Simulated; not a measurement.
## Run report: C₃H₈Si₂, nudged elastic band (part 2 of 2)

Continued. System: C₃H₈Si₂. Method: RKS PBE0-D4/6-31G*. It belongs to a series of runs on one base structure; here: band between the two ends.

Geometry of the input (Å):
```
C  -1.8235  0.4775  0.7423
C  -0.4924  0.0755  0.1943
C  -0.1070  -1.1887  -0.1170
Si 1.6579  -1.0527  -0.7520
Si 1.0297  1.1263  -0.2312
H  -1.7098  0.9781  1.7121
H  -2.3172  1.1971  0.0771
H  -2.4894  -0.3829  0.8744
H  -0.7665  -2.0509  0.0127
H  1.8712  -1.4468  -2.1763
H  2.6992  -1.7427  0.0660
H  1.6493  1.8405  0.9258
H  0.8188  2.1352  -1.3131
```

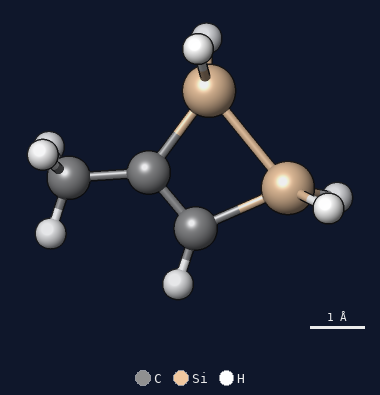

Figure 1. The starting structure (ball-and-stick view, seen on its broad side).

## What the program printed, continued
```
NEB iter  45: max|band force component| = 3.722e-2 eV/Å  barrier→ = 5.1884 eV  barrier← = 2.4408 eV  CI = image 2  Δτ_max = 0.0612 Å  (195 SCF iters)
NEB iter  46: max|band force component| = 3.722e-2 eV/Å  barrier→ = 5.1884 eV  barrier← = 2.4409 eV  CI = image 2  Δτ_max = 0.0307 Å  (183 SCF iters)
NEB iter  47: max|band force component| = 4.421e-2 eV/Å  barrier→ = 5.1883 eV  barrier← = 2.4407 eV  CI = image 2  Δτ_max = 0.0154 Å  (178 SCF iters)
the calculation of the forces begins
reference -18981.37255227 eV, -697.5525752594 hartree; 27, 27 occupied and 72, 72 virtual orbitals, 1110 factors
1114 factors; integrals over basis functions are off by at most 7.1e-4 eV
mean field evaluation 2496: about -18974.4154 eV, gradient 4.1e1 eV
mean field -18978.89996657 eV, -697.4617094110 hartree, gradient 2.2e-5 eV, S^2 0.000000; 1 other end points of the search recorded, 0 dependent functions left out
the calculation of the forces begins
reference -18978.89999476 eV, -697.4617104469 hartree; 27, 27 occupied and 72, 72 virtual orbitals, 1114 factors
NEB iter  48: max|band force component| = 2.022e-2 eV/Å  barrier→ = 5.1882 eV  barrier← = 2.4407 eV  CI = image 2  Δτ_max = 0.0000 Å  (357 SCF iters)
```

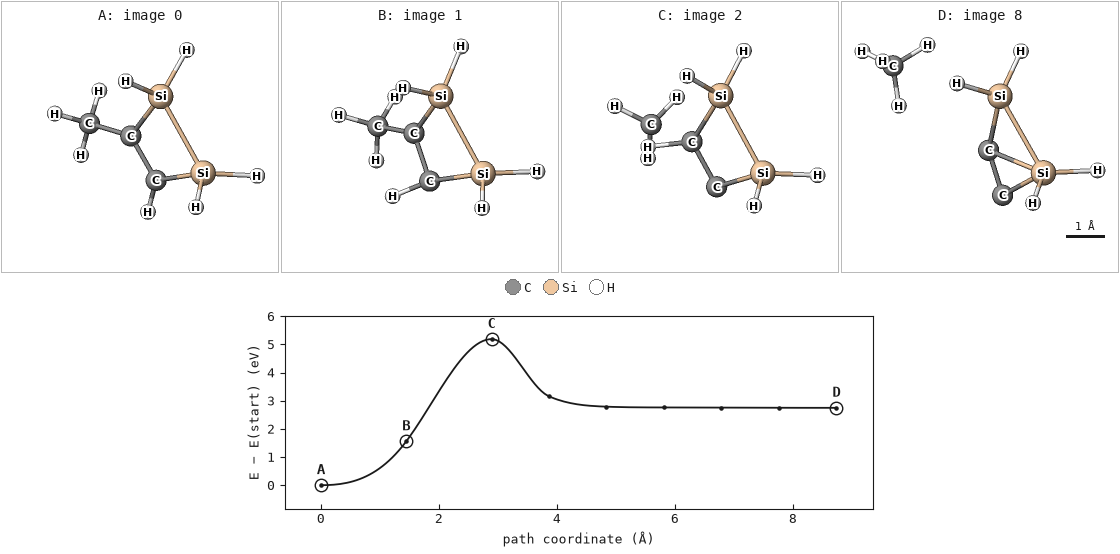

Figure 2. Images of the last band (counted from 0; ball-and-stick, seen at a tilt) above the energy along the path; the line is a cubic interpolation that uses the forces. The highest image is number 2, 5.188 eV above the start and 2.441 eV above the end (the climbing image); the end lies 2.748 eV above the start. The path is 8.74 Å long. The band converged in 48 iterations.

```
Total energy: -18979.17091928 eV, -697.4716667393 hartree
Atom 0 at    -1.960416     0.259369     0.638626 Å, force     0.004448    -0.003234     0.006800 eV/Å
Atom 1 at    -0.241673    -0.196429     0.231421 Å, force     0.017147    -0.013450    -0.022544 eV/Å
Atom 2 at    -0.101252    -1.466565    -0.272757 Å, force     0.001621     0.014927     0.013108 eV/Å
Atom 3 at     1.673923    -1.122520    -0.908417 Å, force    -0.005583    -0.000277    -0.001580 eV/Å
Atom 4 at     1.140780     1.032040    -0.168539 Å, force     0.001507    -0.000482     0.002923 eV/Å
Atom 5 at    -2.167226     0.863744     1.530195 Å, force    -0.001383    -0.000062     0.000234 eV/Å
Atom 6 at    -2.120339     0.865869    -0.250263 Å, force    -0.000322     0.001453     0.002052 eV/Å
Atom 7 at    -2.527990    -0.670666     0.604942 Å, force    -0.000140     0.000944    -0.000644 eV/Å
Atom 8 at    -0.812757    -0.210707     1.260010 Å, force    -0.016492    -0.000948     0.000131 eV/Å
Atom 9 at     1.909106    -1.366850    -2.362523 Å, force    -0.000143    -0.000660    -0.000311 eV/Å
Atom 10 at     2.719547    -1.851873    -0.133343 Å, force    -0.000446     0.001152     0.000269 eV/Å
Atom 11 at     1.782387     1.737743     0.986294 Å, force    -0.000309     0.001114     0.000290 eV/Å
Atom 12 at     0.726409     2.092245    -1.140746 Å, force     0.000097    -0.000477    -0.000728 eV/Å
Dipole moment:    -0.327585     0.502620     0.306669 e Å
this run last wrote the band of iteration 48 to [file]
```

## The last band as extended XYZ (Å, eV, eV/Å)
```
13
Properties=species:S:1:pos:R:3:forces:R:3 image=0 energy=-18984.35912
C    -1.8235    0.4775    0.7423    0.0003   0.0018   0.0002
C    -0.4924    0.0755    0.1943    0.0014  -0.0021  -0.0008
C    -0.1070   -1.1887   -0.1170   -0.0004  -0.0002   0.0001
Si    1.6579   -1.0527   -0.7520    0.0009   0.0011   0.0001
Si    1.0297    1.1263   -0.2312    0.0020   0.0022  -0.0007
H    -1.7098    0.9781    1.7121   -0.0001   0.0005   0.0021
H    -2.3172    1.1971    0.0771   -0.0007   0.0008  -0.0019
H    -2.4894   -0.3829    0.8744   -0.0032  -0.0029   0.0008
H    -0.7665   -2.0509    0.0127   -0.0010  -0.0009   0.0004
H     1.8712   -1.4468   -2.1763   -0.0004  -0.0002   0.0001
H     2.6992   -1.7427    0.0660    0.0002  -0.0002  -0.0004
H     1.6493    1.8405    0.9258    0.0005   0.0000   0.0004
H     0.8188    2.1352   -1.3131    0.0004   0.0003  -0.0004
13
Properties=species:S:1:pos:R:3:forces:R:3 image=1 energy=-18982.80198
C    -1.8721    0.3889    0.5826    0.2123   0.3191  -0.2018
C    -0.4471    0.1389    0.1347   -0.5303   0.8966  -0.2332
C    -0.0501   -1.1579    0.0861    0.2108   0.7700   1.1371
Si    1.6189   -1.1010   -0.8239   -0.0779   0.0210   0.3798
Si    1.1009    1.1038   -0.2294   -0.1575   0.2325  -0.2828
H    -2.0318    0.8871    1.5482    0.2979   0.1467  -0.0824
H    -2.2865    1.0217   -0.2003   -0.4823   0.2655  -0.0037
H    -2.4534   -0.5515    0.5836    0.2250   0.2538   0.0076
H    -0.6669   -1.3990    0.9670    0.3882  -3.0046  -0.7482
H     1.7171   -1.3439   -2.3091   -0.4110  -0.1510   0.3305
H     2.7273   -1.8864   -0.2162    0.1229   0.0306   0.0514
H     1.7742    1.6021    1.0179   -0.1219  -0.1246  -0.1223
H     0.8899    2.2624   -1.1262    0.3237   0.3445  -0.2318
13
Properties=species:S:1:pos:R:3:forces:R:3 image=2 energy=-18979.17089
C    -1.9604    0.2594    0.6386    0.0044  -0.0032   0.0068
C    -0.2417   -0.1964    0.2314    0.0171  -0.0135  -0.0225
C    -0.1013   -1.4666   -0.2728    0.0016   0.0149   0.0131
Si    1.6739   -1.1225   -0.9084   -0.0056  -0.0003  -0.0016
Si    1.1408    1.0320   -0.1685    0.0015  -0.0005   0.0029
H    -2.1672    0.8637    1.5302   -0.0014  -0.0001   0.0002
H    -2.1203    0.8659   -0.2503   -0.0003   0.0015   0.0021
H    -2.5280   -0.6707    0.6049   -0.0001   0.0009  -0.0006
H    -0.8128   -0.2107    1.2600   -0.0165  -0.0009   0.0001
H     1.9091   -1.3668   -2.3625   -0.0001  -0.0007  -0.0003
H     2.7195   -1.8519   -0.1333   -0.0004   0.0012   0.0003
H     1.7824    1.7377    0.9863   -0.0003   0.0011   0.0003
H     0.7264    2.0922   -1.1407    0.0001  -0.0005  -0.0007
13
Properties=species:S:1:pos:R:3:forces:R:3 image=3 energy=-18981.20333
C    -2.1354    0.3045    0.8635   -0.1797   0.0420   0.2486
C     0.1767   -0.3747   -0.0680    0.4483  -0.1930  -0.3213
C     0.0397   -1.6144   -0.3338    0.1319  -0.1494  -0.0751
Si    1.8073   -1.1498   -0.9335    0.1324  -0.0212  -0.0450
Si    1.3000    1.0543   -0.2665    0.1657   0.0209  -0.0944
H    -2.6002    0.9608    1.5934   -0.4368   0.0975   0.0839
H    -2.0338    0.8237   -0.0958    0.0886  -0.0300   0.1829
H    -2.6970   -0.6174    0.7005   -0.1742   0.0575   0.1004
H    -1.1640    0.0118    1.2752   -0.3639   0.2217   0.0196
H     1.9559   -1.3611   -2.3909    0.0319   0.0240  -0.0531
H     2.8330   -1.8362   -0.1183    0.1108   0.0069  -0.0172
H     1.7696    1.6878    0.9932   -0.0021  -0.0702   0.0173
H     0.7687    2.0761   -1.2041    0.0470  -0.0067  -0.0467
13
Properties=species:S:1:pos:R:3:forces:R:3 image=4 energy=-18981.57059
C    -2.3982    0.3938    1.0010   -0.0192   0.0125   0.0132
C     0.3243   -0.4928   -0.2093    0.0144  -0.0101  -0.0138
C     0.2560   -1.7407   -0.4568    0.0239  -0.0132  -0.0113
Si    2.0176   -1.1722   -1.0268    0.0198  -0.0044  -0.0102
Si    1.4113    0.9825   -0.3210    0.0135  -0.0068  -0.0092
H    -3.0083    1.0525    1.6224   -0.0564   0.0019   0.0078
H    -2.1593    0.8938    0.0589   -0.0141   0.0089   0.0177
H    -2.9378   -0.5313    0.7863   -0.0211   0.0109   0.0118
H    -1.4735    0.1477    1.5271   -0.0305   0.0178   0.0300
H     2.1845   -1.3263   -2.4901    0.0219  -0.0002  -0.0107
H     3.0776   -1.8187   -0.2195    0.0252   0.0009  -0.0104
H     1.8113    1.5478    0.9923    0.0066  -0.0124  -0.0053
H     0.9152    2.0293   -1.2495    0.0160  -0.0059  -0.0096
13
Properties=species:S:1:pos:R:3:forces:R:3 image=5 energy=-18981.59784
C    -2.6012    0.4328    1.0625   -0.0005   0.0005  -0.0002
C     0.4572   -0.6173   -0.2765    0.0010  -0.0018  -0.0008
C     0.4833   -1.8518   -0.5899    0.0036  -0.0011  -0.0014
Si    2.2078   -1.1363   -1.1052    0.0017  -0.0007  -0.0007
Si    1.4514    0.9290   -0.2955   -0.0002  -0.0007  -0.0006
H    -2.9265    1.3280    1.5983   -0.0034   0.0018   0.0021
H    -2.3102    0.6991    0.0434   -0.0016   0.0005   0.0004
H    -3.4193   -0.2902    1.0251   -0.0033   0.0032   0.0015
H    -1.7485   -0.0159    1.5773   -0.0022  -0.0002   0.0022
H     2.4037   -1.1979   -2.5724    0.0027   0.0004  -0.0011
H     3.3059   -1.7502   -0.3227    0.0025   0.0006  -0.0008
H     1.8055    1.4446    1.0504   -0.0003  -0.0011  -0.0003
H     0.9114    1.9916   -1.1798    0.0000  -0.0012  -0.0002
13
Properties=species:S:1:pos:R:3:forces:R:3 image=6 energy=-18981.60344
C    -2.5830    0.4280    1.0590    0.0011  -0.0002   0.0000
C     0.4291   -0.6686   -0.3951   -0.0003  -0.0019  -0.0005
C     0.5254   -1.8852   -0.7605    0.0022  -0.0002  -0.0010
Si    2.2620   -1.0927   -1.0900    0.0001  -0.0001   0.0004
Si    1.3672    0.9063   -0.2559   -0.0009  -0.0004   0.0001
H    -2.4214    1.4506    1.4099    0.0042   0.0011  -0.0011
H    -2.4499    0.3849   -0.0247   -0.0014  -0.0010  -0.0007
H    -3.5984    0.1135    1.3121   -0.0019   0.0039   0.0022
H    -1.8654   -0.2432    1.5365   -0.0020  -0.0020  -0.0001
H     2.5860   -1.0781   -2.5356    0.0011   0.0009  -0.0002
H     3.3090   -1.7105   -0.2431    0.0011   0.0011  -0.0001
H     1.5883    1.3662    1.1376   -0.0016  -0.0006   0.0006
H     0.8717    1.9942   -1.1353   -0.0017  -0.0008   0.0004
13
Properties=species:S:1:pos:R:3:forces:R:3 image=7 energy=-18981.60963
C    -2.5118    0.4620    1.0509    0.0001   0.0006  -0.0001
C     0.4036   -0.7741   -0.4478    0.0000  -0.0013  -0.0004
C     0.6095   -1.9853   -0.7844    0.0010  -0.0008  -0.0006
Si    2.2987   -1.0702   -1.0346    0.0004   0.0001   0.0000
Si    1.2142    0.8678   -0.2868   -0.0012  -0.0007   0.0005
H    -1.9213    1.2472    1.5307    0.0021  -0.0001  -0.0002
H    -2.5252    0.6203   -0.0303    0.0001   0.0006  -0.0002
H    -3.5343    0.4933    1.4352    0.0004   0.0020   0.0006
H    -2.0684   -0.5126    1.2671   -0.0005  -0.0005  -0.0004
H     2.7000   -1.0535   -2.4607    0.0004   0.0007   0.0002
H     3.3399   -1.5963   -0.1213    0.0007   0.0008   0.0002
H     1.3255    1.3628    1.1078   -0.0016  -0.0008   0.0002
H     0.6900    1.9040   -1.2109   -0.0018  -0.0008   0.0002
13
Properties=species:S:1:pos:R:3:forces:R:3 image=8 energy=-18981.61156
C    -2.4920    0.5697    1.0365   -0.0005   0.0008   0.0003
C     0.4691   -0.9768   -0.3780    0.0016  -0.0111  -0.0024
C     0.8122   -2.1627   -0.6929   -0.0018   0.0101   0.0024
Si    2.3631   -1.0524   -1.0349    0.0002   0.0020   0.0009
Si    1.0730    0.7573   -0.2934    0.0018   0.0000  -0.0014
H    -1.7829    1.0131    1.7405   -0.0007  -0.0004  -0.0001
H    -2.4169    1.0749    0.0700   -0.0002  -0.0003  -0.0001
H    -3.5065    0.6845    1.4258   -0.0001   0.0001   0.0003
H    -2.2652   -0.4914    0.9106    0.0004   0.0002  -0.0005
H     2.7057   -1.0301   -2.4762   -0.0013   0.0000   0.0008
H     3.4954   -1.4180   -0.1520   -0.0006   0.0002  -0.0003
H     1.1754    1.3061    1.0814    0.0007  -0.0005  -0.0003
H     0.3900    1.6913   -1.2226    0.0005  -0.0009   0.0006
```

## Key numbers

- outcome: converged
- highest image above the start: 5.188 eV
- highest image above the end: 2.441 eV
- wall time: 12 min (CPU time 22 min)
- peak memory: 0.25 GiB

## Remarks

Whether the highest image is a saddle point, and of what order, was not checked.

Hardware: 2 threads of Intel Xeon 6975P-C (Granite Rapids). The host was shared, and the program was a development build.
